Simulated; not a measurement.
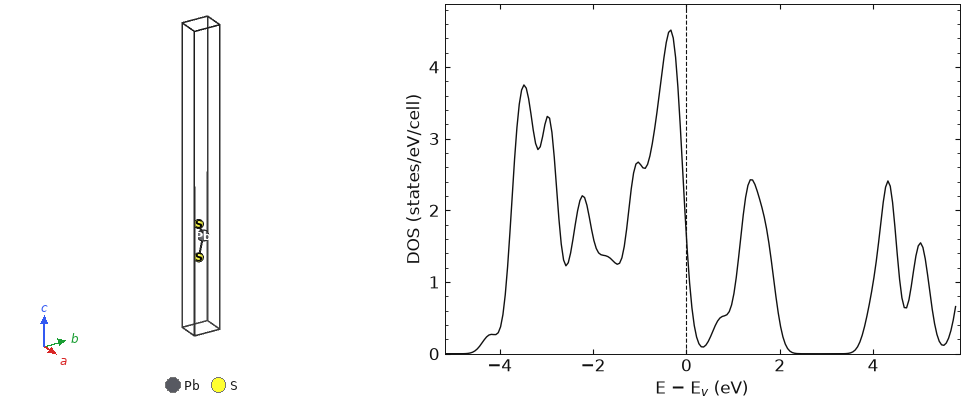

Density of states, beside the structure. Energies are counted from the top of the valence band. The curve is built from the levels of the k mesh with Gaussians 0.4 eV wide, which also blur the band edges.

The input:

```
crystal:
  lattice:
    - [3.8010121468, 0.0, 0.0]
    - [-1.9005060734, 3.227228509, 0.0]
    - [0.0, 0.0, 30.4008299968]
  atoms:
    - { symbol: Pb, position: [0.3327554749, 0.6655109498, 0.2960445488] }
    - { symbol: S, position: [0.6669555959, 0.3339111917, 0.3507249396] }
    - { symbol: S, position: [0.6669555959, 0.3339111917, 0.241364158] }
  periodic: [true, true, false]
kpoints:
  mp_grid: { grid: [6, 6, 1] }
  band_path:
    path:
      - [0.0, 0.0, 0.0]
      - [0.5, 0.0, 0.0]
      - [0.3333333333, 0.3333333333, 0.0]
      - [0.0, 0.5, 0.0]
    npoints: 1
hamiltonian:
  xc: hse06
scf:
  occupations: { method: fermi_dirac, width: 0.02 }
  n_extra_bands: 4
output:
  forces: true
  stress: true
  eigenvalues: true
```

Launched with:
```bash
dft run input.yaml --threads 4 --pin off --max-ram 5529MiB --backend cpu --events-out ev --progress --plain --runs-dir out
```

Question: Is there a gap at the Fermi level, and how wide?

Answer: There is a gap; over the k points computed it is 0.64 eV (indirect; the smallest direct gap is 0.84 eV).

Question: Where is the tallest peak of the filled states in the window?

Answer: Within the window shown, the tallest peak of the filled states lies 0.3 eV under the valence-band top, at about 4.5 states per eV and cell.

Question: How wide is the upper valence band?

Answer: The upper group of valence states starts about 4.2 eV under the valence-band top, with a gap beneath it; it holds about 10 electrons a cell.

The atoms aren't at rest in this cell (largest force 0.3 eV/Å), so the relaxed material can differ. Spin-orbit coupling is left out, which matters for Pb.

Time and hardware: the HSE06 single point behind this (3 atoms in its input) took 1.8 min (wall time) on 4 threads of AMD EPYC 9R45 (Zen 5). The host was shared, and the program was a development build.
